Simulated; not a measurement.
# How bonds meet in 33Al₂O₃–33CaO–33SiO₂ (mol %) glass

A 33Al₂O₃–33CaO–33SiO₂ (mol %) glass at 2.74 g/cm³. The cell comes from a melt at 4500 K, run with the pair potential of Pedone and co-workers (2006) and cooled to 300 K at 20 K/ps. After that cell and atoms were relaxed with PBE, which took the density from 2.90 to 2.74 g/cm³.

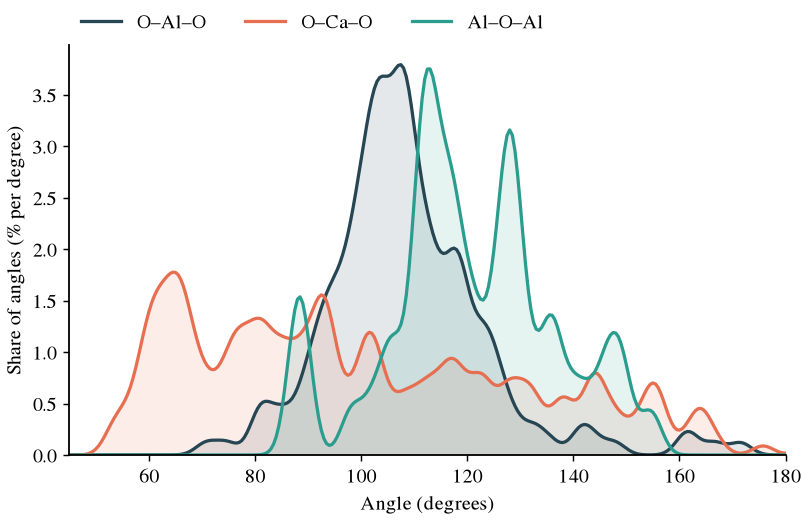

The O–Al–O angles average 108.6° with a standard deviation of 15.4°; 22 of the 26 Al atoms have four neighbours and 4 five, counted to 2.6 Å. The O–Ca–O angles average 100.1° with a standard deviation of 30.8°; 7 of the 13 Ca atoms have six neighbours, 4 seven, 1 five and 1 eight, counted to 3.1 Å. The Al–O–Al angles average 120.5° with a standard deviation of 16.1°. Real glass of this kind has fewer aluminium atoms without exactly four oxygens; some of these come from the fast quench. The curves are smoothed by 2°.

Values given without a source come from calculations.

Run time: 7.6 min on 4 threads of Arm Neoverse V2, shared host (cell relaxation, PBE, CaAl2SiO6, 130 atoms, k-mesh 1×1×1, cutoff 420 eV).
